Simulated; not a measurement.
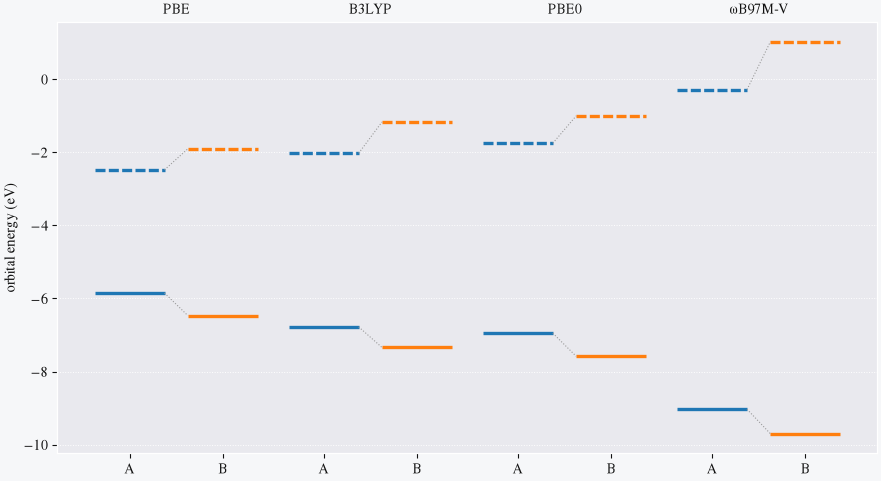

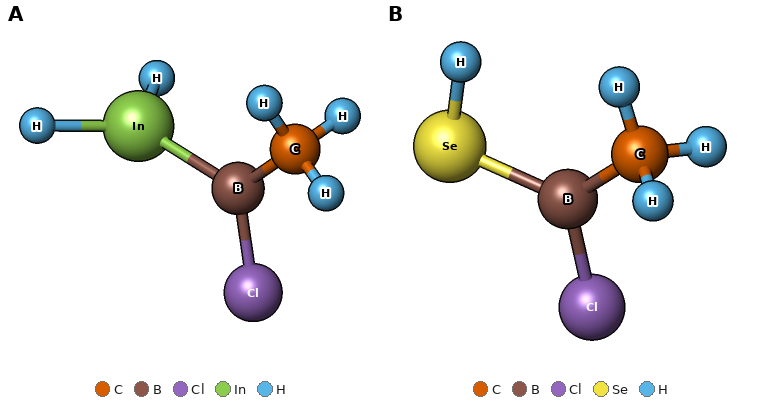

One change: A, CH₅BClIn (SMILES C[B](Cl)[InH2]), becomes B, CH₄BClSe (SMILES CB(Cl)[SeH]). InH₂ on B is replaced by SeH. HOMO (solid) and LUMO (dashed) computed in def2-TZVPP at PBE0-D4/def2-TZVP geometries, both minima by their frequencies, gas phase. Empty levels above zero depend strongly on the basis.

What does the change do to HOMO and LUMO?

Answer. PBE: the HOMO falls by 0.62 eV, the LUMO rises by 0.58 eV, and the separation goes from 3.37 to 4.56 eV. B3LYP: the HOMO falls by 0.56 eV, the LUMO rises by 0.85 eV, and the separation goes from 4.75 to 6.17 eV. PBE0: the HOMO falls by 0.63 eV, the LUMO rises by 0.75 eV, and the separation goes from 5.20 to 6.58 eV. ωB97M-V: the HOMO falls by 0.67 eV, the LUMO rises by 1.31 eV, and the separation goes from 8.75 to 10.72 eV.

Do the functionals agree on the effect?

Answer. They agree on the direction for both levels; the HOMO shift lies between −0.67 and −0.56 eV and the LUMO shift between 0.58 and 1.31 eV, while the separations themselves differ by up to 6.2 eV between functionals.

Caveats: core potentials past krypton; spin-orbit coupling is left out, and with In it can shift these values.
